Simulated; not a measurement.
# Relaxation of ScGe4

The start is ScGe4, a known structure type filled with other elements, at an estimated volume. Where does it settle when we relax cell and atoms, and what is it like there?

Method: DFT, r2SCAN, no spin polarisation, plane waves, PAW.

### Step 1. The cell

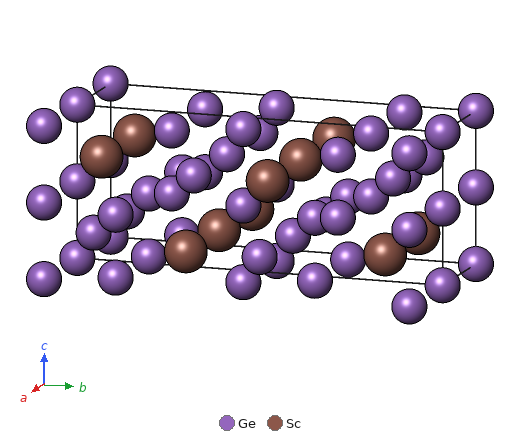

The structure slightly off an axis: germanium purple, scandium brown. 2×1×1 cells are drawn. The cell drawn here is the conventional one.

It takes space group Cmcm (No. 63, orthorhombic). The conventional cell has a = 4.037 Å, b = 15.188 Å, c = 6.173 Å, α = 90.00°, β = 90.00°, γ = 90.00°. Ge (site symmetry m) has 6 Ge at 2.53 to 2.99 Å as nearest neighbours. Around Ge (site symmetry m2m) lie 8 Ge at 2.87 to 2.89 Å and 3 Sc at 3.07 to 3.10 Å. Ge (site symmetry 2/m) has 8 Ge at 2.89 to 3.09 Å and 4 Sc at 3.06 Å as nearest neighbours. Sc (site symmetry m2m) is surrounded by 13 Ge at 3.00 to 3.18 Å.

As a file:

```
Ge Sc
1.0
     4.03735    0.00000    0.00000
     2.01867   -7.59402    0.00000
     0.00000    0.00000   -6.17261
Ge Sc
8 2
Direct
  0.19586 0.60828 0.95534
  0.80414 0.39172 0.45534
  0.80414 0.39172 0.04466
  0.19586 0.60828 0.54466
  0.59020 0.81960 0.75000
  0.40980 0.18040 0.25000
  0.00000 0.00000 0.00000
  0.00000 0.00000 0.50000
  0.38816 0.22368 0.75000
  0.61184 0.77632 0.25000
```

It starts from an earlier solution of the starting cell (checkpoint.read).

### Step 2. The walk to rest

input.yaml

```yaml
crystal:
  lattice:
    - [4.03735, 0.0, 0.0]
    - [2.018675, -7.59402, 0.0]
    - [0.0, 0.0, -6.172611]
  atoms:
    - { symbol: Ge, position: [0.19586, 0.60828, 0.95534] }
    - { symbol: Ge, position: [0.80414, 0.39172, 0.45534] }
    - { symbol: Ge, position: [0.80414, 0.39172, 0.04466] }
    - { symbol: Ge, position: [0.19586, 0.60828, 0.54466] }
    - { symbol: Ge, position: [0.5902, 0.8196, 0.75] }
    - { symbol: Ge, position: [0.4098, 0.1804, 0.25] }
    - { symbol: Ge, position: [0.0, 0.0, 0.0] }
    - { symbol: Ge, position: [0.0, 0.0, 0.5] }
    - { symbol: Sc, position: [0.38816, 0.22368, 0.75] }
    - { symbol: Sc, position: [0.61184, 0.77632, 0.25] }
  symmetry: { tolerance: 0.0003 }
kpoints:
  mp_grid: { grid: [5, 5, 4], shift: [0, 0, 0] }
magnetization:
  spin_polarized: false
scf:
  occupations: { method: gaussian, width: 0.1035 }
  lower_state_search: "off"
hamiltonian:
  pseudopotentials: { kind: paw }
  xc: r2scan
basis:
  ecutwfc: 500
  fft_grid_basis: typed
relax:
  max_steps: 80
  cell: { p_target: 0.0 }
  f_tol: 0.03
output:
  forces: true
  stress: true
  eigenvalues: true
  bader: true
  populations: true
  elf: true
  write_potential: true
  volumetric_format: npy
  dos:
    e_range: [-12, 8]
    de: 0.05
    projected: { site_lists: { Ge: [Ge], Sc: [Sc] } }
checkpoint:
  read: saved_state
```

Started as:

```sh
> dft run input.yaml --threads 2 --pin off --max-ram 2560MiB --backend cpu --events-out ev --progress --plain --runs-dir out
```

Log:

```text
Warning: RAYON_NUM_THREADS=2 ignored (pool sized by the plan → 2); use --threads N
Engine: dft, aarch64-unknown-linux-gnu
Pseudopotentials: kind: paw
Pseudopotential: Ge, paw, valence charge 14, recommended cutoff 500 eV (meta_gga), Ge.paw
Pseudopotential: Sc, paw, valence charge 11, recommended cutoff 500 eV (meta_gga), Sc.paw
Functional definition: r2SCAN
  parameter k0 = 0.174
  parameter k1 = 0.065
  parameter a1 = 4.9479
  exchange = r2scan_x(k0 = k0, k1 = k1, a1 = a1)
  correlation = r2scan_c
Crystal: 10 atoms, lattice volume = 189.251 Å³
Basis set: ecut = 500 eV, 4835 PW (Γ), exchange–correlation on 120×240×192 points (64 copies of the dense FFT grid, shifted against one another)
Bands: 81, of which v1, the nominal top of the filled ones, is band 67 counted from 1 (66 counted from 0)
Symmetry: 8 space group operations
Space group: Cmcm (ITA 63), of the structure as read, at distance tolerance 1.7e-3 Å
k-points: 27 of 100
Non-local potential: Ge, projectors of the file, l = 0: 2, l = 1: 2, l = 2: 3, l = 3: 1
Non-local potential: Sc, projectors of the file, l = 0: 3, l = 1: 2, l = 2: 3, l = 3: 1
PAW form: soft (Blöchl's): semilocal exchange-correlation on the pseudo side does not see the compensation charge
PAW frozen core: Ge, regenerated for the run's functional (the file was generated under x = pbe(κ = 0.804, μ = 0.2195149727645171), c = pbe(β = 0.06672455060314922))
PAW frozen core: Sc, regenerated for the run's functional (the file was generated under x = pbe(κ = 0.804, μ = 0.2195149727645171), c = pbe(β = 0.06672455060314922))
PAW one-centre angular grid: Ge, 590 points (default); XC on 160 Gauss nodes
PAW one-centre angular grid: Sc, 590 points (default); XC on 160 Gauss nodes
Initial density: read from a saved state, or passed on in memory by an earlier SCF of this step, an earlier step, the calling program or the single point that the run made first
Initial wavefunctions: pseudopotential atomic-orbital guess
Functional: x = r2scan, c = r2scan; τ floored in thin density (d = 2e-4 eV/Å³)
iter 1 solved again at ethr=1.49e-5 eV; its pass at ethr=3.10e-3 eV (dr2=2.00e-2 eV) is discarded
SCF iter   1: F=-38705.452482 eV  HF=-38705.464521 eV  |F-HF|=1.20e-2  |Δ(HF+E_count)|=         —  Δρ=2.09e-3  dr2=2.00e-2  dr2_τ=4.23e-4  ethr=1.49e-5  ⟨swp⟩=1.0  Hψ=11486  notcnv=0
preconditioner: auto → Kerker (q_TF=auto, 2.576 Å⁻¹)  [metal: Δε(μ)=0.071 eV  Ē_g=21.996 eV  σ=0.103 eV  W_gap=0.37  n_scr=46 (ndim 8)  ℏωp=30.8 eV  f_vac=0.000  D(μ)=3.87/eV (n_scr^D=22)]
SCF iter   2: F=-38705.458454 eV  HF=-38705.464363 eV  |F-HF|=5.91e-3  |Δ(HF+E_count)|=   1.58e-4  Δρ=1.31e-3  dr2=9.62e-3  dr2_τ=3.71e-5  ethr=1.49e-5  ⟨swp⟩=1.1  Hψ=2298  notcnv=0
SCF iter   3: F=-38705.463273 eV  HF=-38705.463778 eV  |F-HF|=5.06e-4  |Δ(HF+E_count)|=   5.84e-4  Δρ=3.93e-4  dr2=8.22e-4  dr2_τ=1.88e-5  ethr=7.18e-6  ⟨swp⟩=2.0  Hψ=2618  notcnv=0
SCF iter   4: F=-38705.463754 eV  HF=-38705.463739 eV  |F-HF|=1.52e-5  |Δ(HF+E_count)|=   3.95e-5  Δρ=2.06e-4  dr2=1.18e-4  dr2_τ=1.64e-6  ethr=6.13e-7  ⟨swp⟩=2.0  Hψ=3891  notcnv=0
SCF iter   5: F=-38705.463798 eV  HF=-38705.463792 eV  |F-HF|=5.91e-6  |Δ(HF+E_count)|=   5.34e-5  Δρ=8.24e-5  dr2=1.55e-5  dr2_τ=3.77e-7  ethr=8.84e-8  ⟨swp⟩=2.0  Hψ=3892  notcnv=0
SCF iter   6: F=-38705.463769 eV  HF=-38705.463769 eV  |F-HF|=6.09e-8  |Δ(HF+E_count)|=   2.31e-5  Δρ=3.27e-5  dr2=2.68e-6  dr2_τ=1.06e-7  ethr=1.16e-8  ⟨swp⟩=2.0  Hψ=3801  notcnv=0
SCF iter   7: F=-38705.463770 eV  HF=-38705.463770 eV  |F-HF|=7.23e-8  |Δ(HF+E_count)|=   1.05e-6  Δρ=9.49e-6  dr2=2.89e-7  dr2_τ=4.73e-9  ethr=2.00e-9  ⟨swp⟩=2.0  Hψ=3860  notcnv=0
SCF iter   8: F=-38705.463770 eV  HF=-38705.463770 eV  |F-HF|=9.52e-9  |Δ(HF+E_count)|=   1.82e-7  Δρ=3.13e-6  dr2=2.74e-8  dr2_τ=4.25e-10  ethr=7.46e-11  ⟨swp⟩=8.4  Hψ=12371  notcnv=0
SCF 1 converged in 8 iterations: F = -38705.463770 eV  dr2 = 2.74e-8
relax step   1: F+E_penalty+E_count = -38705.46377038 eV  Δ(F+E_penalty+E_count) = +0.000e0 eV  max|allowed force component| = 3.937e-1 eV/Å  Δτ_max = 0.0000 Å  P = -1.735 GPa  Ω = 189.251 Å³  (8 SCF iters, dr2 threshold 1.00e-7 eV, accepted)
Crystal: 10 atoms, lattice volume = 181.555 Å³
Basis set: ecut = 500 eV, 4589 PW (Γ), exchange–correlation on 120×240×192 points (64 copies of the dense FFT grid, shifted against one another)
Initial density: handed on by an earlier stage of this run
Initial wavefunctions: those handed on with the density
iter 1 solved again at ethr=1.15e-4 eV; its pass at ethr=3.10e-3 eV (dr2=1.54e-1 eV) is discarded
SCF iter   1: F=-38705.432645 eV  HF=-38705.299221 eV  |F-HF|=1.33e-1  |Δ(HF+E_count)|=         —  Δρ=6.59e-3  dr2=1.55e-1  dr2_τ=2.25e-1  ethr=1.15e-4  ⟨swp⟩=1.0  Hψ=11408  notcnv=0
preconditioner: auto → Kerker (q_TF=auto, 2.594 Å⁻¹)  [metal: Δε(μ)=0.048 eV  Ē_g=22.052 eV  σ=0.103 eV  W_gap=0.26  n_scr=50 (ndim 8)  ℏωp=31.4 eV  f_vac=0.000  D(μ)=5.04/eV (n_scr^D=32)]
SCF iter   2: F=-38705.539956 eV  HF=-38705.545866 eV  |F-HF|=5.91e-3  |Δ(HF+E_count)|=   2.47e-1  Δρ=3.52e-3  dr2=2.34e-2  dr2_τ=9.99e-4  ethr=1.15e-4  ⟨swp⟩=2.1  Hψ=4359  notcnv=0
SCF iter   3: F=-38705.545723 eV  HF=-38705.547302 eV  |F-HF|=1.58e-3  |Δ(HF+E_count)|=   1.44e-3  Δρ=1.60e-3  dr2=6.30e-3  dr2_τ=7.34e-5  ethr=1.75e-5  ⟨swp⟩=1.9  Hψ=2366  notcnv=0
SCF iter   4: F=-38705.547432 eV  HF=-38705.547541 eV  |F-HF|=1.09e-4  |Δ(HF+E_count)|=   2.39e-4  Δρ=3.42e-4  dr2=3.03e-4  dr2_τ=5.85e-6  ethr=4.70e-6  ⟨swp⟩=2.0  Hψ=2797  notcnv=0
SCF iter   5: F=-38705.547484 eV  HF=-38705.547557 eV  |F-HF|=7.38e-5  |Δ(HF+E_count)|=   1.67e-5  Δρ=1.93e-4  dr2=1.12e-4  dr2_τ=1.44e-6  ethr=2.26e-7  ⟨swp⟩=2.0  Hψ=3777  notcnv=0
SCF iter   6: F=-38705.547556 eV  HF=-38705.547560 eV  |F-HF|=3.60e-6  |Δ(HF+E_count)|=   2.35e-6  Δρ=6.42e-5  dr2=1.50e-5  dr2_τ=1.31e-7  ethr=8.34e-8  ⟨swp⟩=2.0  Hψ=3731  notcnv=0
SCF iter   7: F=-38705.547564 eV  HF=-38705.547563 eV  |F-HF|=1.28e-7  |Δ(HF+E_count)|=   3.71e-6  Δρ=1.65e-5  dr2=6.62e-7  dr2_τ=2.38e-8  ethr=7.46e-10  ⟨swp⟩=8.3  Hψ=14265  notcnv=0
SCF 2 converged in 7 iterations: F = -38705.547564 eV  dr2 = 6.62e-7
relax step   2: F+E_penalty+E_count = -38705.54756357 eV  Δ(F+E_penalty+E_count) = -8.379e-2 eV  max|allowed force component| = 2.405e-1 eV/Å  Δτ_max = 0.1091 Å  P = +1.600 GPa  Ω = 181.555 Å³  energy of the carried Pulay correction = +3.246e-3 eV  (7 SCF iters, dr2 threshold 1.00e-6 eV, accepted)
Crystal: 10 atoms, lattice volume = 185.350 Å³
Basis set: ecut = 500 eV, 4699 PW (Γ), exchange–correlation on 120×240×192 points (64 copies of the dense FFT grid, shifted against one another)
iter 1 solved again at ethr=3.59e-5 eV; its pass at ethr=3.10e-3 eV (dr2=4.81e-2 eV) is discarded
SCF iter   1: F=-38705.566683 eV  HF=-38705.529212 eV  |F-HF|=3.75e-2  |Δ(HF+E_count)|=         —  Δρ=2.79e-3  dr2=4.81e-2  dr2_τ=9.86e-2  ethr=3.59e-5  ⟨swp⟩=1.0  Hψ=11234  notcnv=0
preconditioner: auto → Kerker (q_TF=auto, 2.585 Å⁻¹)  [metal: Δε(μ)=0.001 eV  Ē_g=22.110 eV  σ=0.103 eV  W_gap=0.00  n_scr=50 (ndim 8)  ℏωp=31.1 eV  f_vac=0.000  D(μ)=4.91/eV (n_scr^D=32)]
SCF iter   2: F=-38705.592090 eV  HF=-38705.604749 eV  |F-HF|=1.27e-2  |Δ(HF+E_count)|=   7.55e-2  Δρ=1.53e-3  dr2=1.61e-2  dr2_τ=1.39e-4  ethr=3.59e-5  ⟨swp⟩=2.0  Hψ=4399  notcnv=0
SCF iter   3: F=-38705.601126 eV  HF=-38705.603264 eV  |F-HF|=2.14e-3  |Δ(HF+E_count)|=   1.48e-3  Δρ=4.96e-4  dr2=2.74e-3  dr2_τ=2.56e-5  ethr=1.20e-5  ⟨swp⟩=2.0  Hψ=2453  notcnv=0
SCF iter   4: F=-38705.602901 eV  HF=-38705.602981 eV  |F-HF|=8.05e-5  |Δ(HF+E_count)|=   2.83e-4  Δρ=1.91e-4  dr2=1.67e-4  dr2_τ=3.45e-6  ethr=2.04e-6  ⟨swp⟩=2.0  Hψ=2556  notcnv=0
SCF iter   5: F=-38705.602933 eV  HF=-38705.602957 eV  |F-HF|=2.38e-5  |Δ(HF+E_count)|=   2.43e-5  Δρ=9.62e-5  dr2=2.99e-5  dr2_τ=3.55e-7  ethr=1.24e-7  ⟨swp⟩=2.0  Hψ=3672  notcnv=0
SCF iter   6: F=-38705.602954 eV  HF=-38705.602955 eV  |F-HF|=4.84e-7  |Δ(HF+E_count)|=   2.41e-6  Δρ=4.33e-5  dr2=5.06e-6  dr2_τ=5.39e-8  ethr=2.23e-8  ⟨swp⟩=2.0  Hψ=3680  notcnv=0
SCF iter   7: F=-38705.602956 eV  HF=-38705.602956 eV  |F-HF|=1.31e-7  |Δ(HF+E_count)|=   1.28e-6  Δρ=1.43e-5  dr2=4.36e-7  dr2_τ=1.34e-8  ethr=7.46e-10  ⟨swp⟩=10.4  Hψ=17526  notcnv=0
SCF 3 converged in 7 iterations: F = -38705.602956 eV  dr2 = 4.36e-7
relax step   3: F+E_penalty+E_count = -38705.60295594 eV  Δ(F+E_penalty+E_count) = -5.539e-2 eV  max|allowed force component| = 1.999e-1 eV/Å  Δτ_max = 0.0259 Å  P = -0.146 GPa  Ω = 185.350 Å³  energy of the carried Pulay correction = +1.629e-3 eV  (7 SCF iters, dr2 threshold 1.00e-6 eV, accepted)
[... from here on, the SCF cycles and remarks between the steps are left out ...]
relax step   4: F+E_penalty+E_count = -38705.67127716 eV  Δ(F+E_penalty+E_count) = -6.832e-2 eV  max|allowed force component| = 1.674e-1 eV/Å  Δτ_max = 0.0548 Å  P = -0.706 GPa  Ω = 187.241 Å³  energy of the carried Pulay correction = +8.348e-4 eV  (8 SCF iters, dr2 threshold 1.00e-6 eV, accepted)
relax step   5: F+E_penalty+E_count = -38705.84085412 eV  Δ(F+E_penalty+E_count) = -1.696e-1 eV  max|allowed force component| = 1.042e-1 eV/Å  Δτ_max = 0.0943 Å  P = -0.120 GPa  Ω = 187.626 Å³  energy of the carried Pulay correction = +6.742e-4 eV  (8 SCF iters, dr2 threshold 1.00e-6 eV, accepted)
relax step   6: F+E_penalty+E_count = -38705.80918853 eV  Δ(F+E_penalty+E_count) = +3.167e-2 eV  max|allowed force component| = 4.785e-1 eV/Å  Δτ_max = 0.0820 Å  P = +1.693 GPa  Ω = 187.369 Å³  energy of the carried Pulay correction = +7.811e-4 eV  (8 SCF iters, dr2 threshold 1.00e-6 eV, rejected (line search))
relax step   7: F+E_penalty+E_count = -38705.80747978 eV  Δ(F+E_penalty+E_count) = +3.337e-2 eV  max|allowed force component| = 2.182e-1 eV/Å  Δτ_max = 0.0328 Å  P = +2.505 GPa  Ω = 182.364 Å³  energy of the carried Pulay correction = +2.898e-3 eV  (13 SCF iters, rejected (line search))
relax step   8: F+E_penalty+E_count = -38705.87420825 eV  Δ(F+E_penalty+E_count) = -3.335e-2 eV  max|allowed force component| = 6.249e-2 eV/Å  Δτ_max = 0.0154 Å  P = +0.317 GPa  Ω = 187.057 Å³  energy of the carried Pulay correction = +9.116e-4 eV  (12 SCF iters, accepted)
relax step   9: F+E_penalty+E_count = -38705.89976561 eV  Δ(F+E_penalty+E_count) = -2.556e-2 eV  max|allowed force component| = 6.055e-2 eV/Å  Δτ_max = 0.0173 Å  P = -0.073 GPa  Ω = 188.806 Å³  energy of the carried Pulay correction = +1.840e-4 eV  (7 SCF iters, dr2 threshold 1.00e-6 eV, accepted)
```

(Continued in part 2 of 2.)

Time and hardware: the run behind this (10 atoms in its input) needed 9.1 min (wall time) on 2 threads of Arm Neoverse V1, with a peak memory of 1.1 GiB. The host was shared, so the time is rough. The program was a development build.
